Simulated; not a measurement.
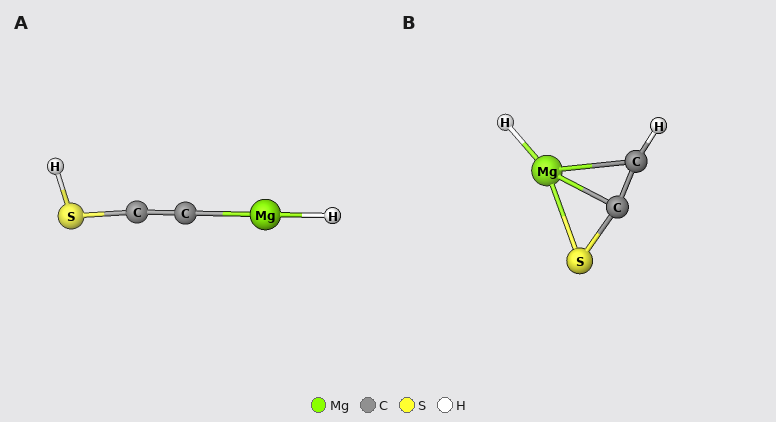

2 stationary structures of one formula. Geometries: PBE0-D4/def2-TZVP. Electronic energies: B3LYP-D4/def2-TZVPP, without zero-point energy. No frequency run is at hand to confirm each as a minimum.

Which structure is the most stable?

Answer. B is lowest (Cs); A lies 0.948 eV above it.

Give E(B) − E(A) in eV at these levels too: ωB97M-V/def2-TZVPP; PBE0-D4/def2-TZVPP; PBE-D4/def2-TZVPP; B3LYP-D4/def2-TZVPP; RHF-CCSD(T) (frozen core)/def2-TZVPP; PBE0-D4/def2-TZVP; r2SCAN-D4/def2-TZVPP.

```
                               level  E(B) − E(A) (eV)
                  ωB97M-V/def2-TZVPP            −0.971
                  PBE0-D4/def2-TZVPP            −1.055
                   PBE-D4/def2-TZVPP            −1.052
                 B3LYP-D4/def2-TZVPP            −0.948
RHF-CCSD(T) (frozen core)/def2-TZVPP            −0.925
                   PBE0-D4/def2-TZVP            −1.059
                r2SCAN-D4/def2-TZVPP            −1.097
```

Time and hardware: 14 timed runs behind this (inputs of 6 atoms) took 1.7 to 40 s of wall time each (median 3.8 s), on 2 threads of Arm Neoverse V2. The hosts were shared, so the times are rough. The program was a development build.
